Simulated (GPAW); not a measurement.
## carbon nanotube (4, 4); a Ti atom over a ring: current against bias, fitted and tested on a withheld row

System: carbon nanotube (4, 4); a Ti atom over a ring, 192 C and 1 Ti in the cell. Cell as run: a = 13.424, b = 13.424, c = 29.514 Å, angles 90.0, 90.0, 90.0°, 193 atoms. From the study “A carbon nanotube (4, 4); a Ti atom over a ring: transmission at several levels”.

Method: GPAW LCAO, PAW setups; Landauer transmission from Green's functions with principal layers (ASE), zero bias; GPAW LCAO, PAW setups; Landauer transmission from Green's functions with principal layers (ASE), zero bias (GPAW 26.7.0). Settings shared by all rows: szp(dzp) basis, PBE, grid spacing 0.2 Å, smearing width 0.1 eV, energies (-2, 2, 0.05) eV, broadening 0.0001 eV, 1×1×3 SCF mesh, 15 k-points along the leads, period 7.37854 Å, temperature 300 K, collinear spin, repeats 2, starting moments on C, summing to 1.5 μB. The geometry was built from estimated bond lengths and not relaxed, so the numbers describe this model structure. The currents use the zero-bias T(E) throughout, which holds only while the bias is small against the distance to the nearest feature. One magnetic start was tried; another order may lie lower.

Current through one cell, from the zero-bias transmission. not self-consistent under bias; the bias window is split evenly.

Computed values, one withheld:

| bias (V) | current (μA) |
| --- | --- |
| 0.1 | 11.9 |
| 0.2 | 23.5 |
| 0.5 | 55.7 |
| 1 | ? |
| 1.5 | 155.7 |
| 2 | 208.6 |

What current should the row at bias = 1 V hold? Fit a suitable law to the other rows.

**Law.** With a transmission fixed at zero bias and a window split evenly, the current is odd in the bias: the first term is the conductance and the next ones follow the change of the transmission across the window. In symbols, I = c1 V + c3 V³ + c5 V⁵, with current in μA.

**Fit.** Least squares on 5 rows gives c1 = 114.085, c3 = -7.3263 and c5 = 1.2202.

| bias (V) | computed | fit | computed − fit |
| --- | --- | --- | --- |
| 0.1 | 11.9 | 11.40 | 0.50 |
| 0.2 | 23.5 | 22.76 | 0.74 |
| 0.5 | 55.7 | 56.16 | -0.46 |
| 1.5 | 155.7 | 155.67 | 0.03 |
| 2 | 208.6 | 208.61 | -0.01 |

In this fit the linear term is a conductance of 1.47 G₀ (G₀ = 77.48 μS).

**Prediction.** At bias = 1 V the law predicts 107.98 μA. The computed value is 107.0 μA, 0.98 below the prediction (0.9 % of it). The row lies between fitted rows, so this is an interpolation. The miss is 2.2 times the rms residual of the fit, 0.45.

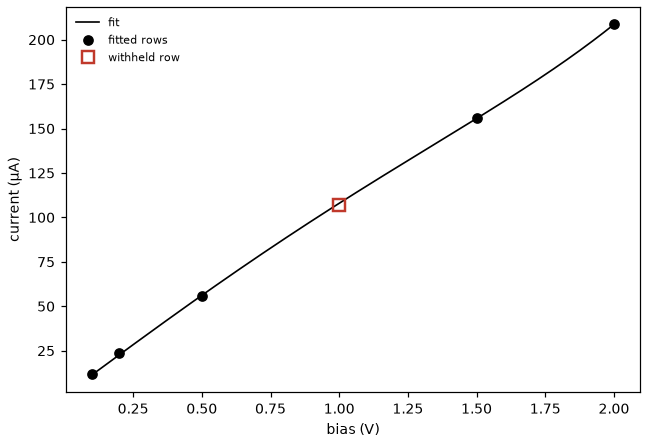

The rows, the fitted law and the withheld row.

The run (GPAW, transmission, PBE, LCAO, spin-polarised, TiC192, 193 atoms, k-mesh 1×1×3, basis szp(dzp), transverse mesh 1×1) took 2.1 h on 1 thread of Arm Neoverse V1, shared host.

[Hosts, paths, dates, database ids (printed as entryN), source tags and the programs' standing remarks are cut or masked in the printed files.]
